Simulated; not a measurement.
# Layer-resolved density of states of N/Ni(100)

The density of states of N/Ni(100), projected onto the atoms of each layer (PBE, 6 × 6 k-points in the plane). Symbols along the top name the layers, the dashed line is the Fermi level. The brightest or darkest 1 % of values share one colour.

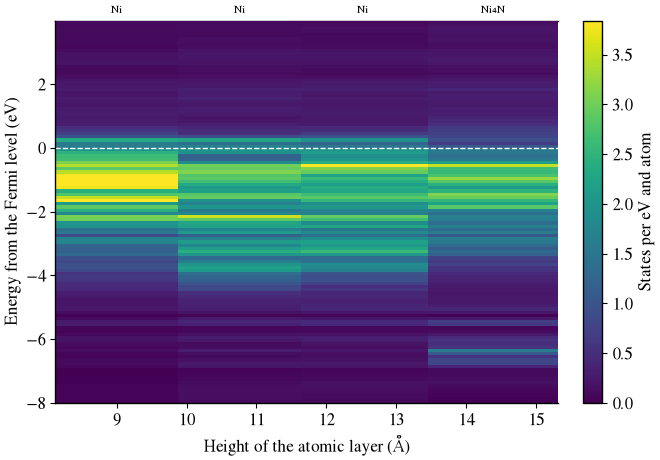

Within 1 eV of the Fermi level the Ni layer at 9.0 Å has the most states, 2.02 per eV and atom, and several layers, among them the Ni₄N one at 14.4 Å, the fewest, 1.49. There is one N atom to 24.8 Å² of surface. N sits on the upper face alone, in hollows; whether it would rather sit elsewhere isn't told here. The lower face is bare.

Unless a measurement is named, the values are calculated.

Cost of the run (relaxation of atoms and DOS, PBE, spin-polarised, Ni16N, 17 atoms, k-mesh 6×6×1, cutoff 420 eV): 14 min of wall time on 4 threads of Arm Neoverse V1, shared host.
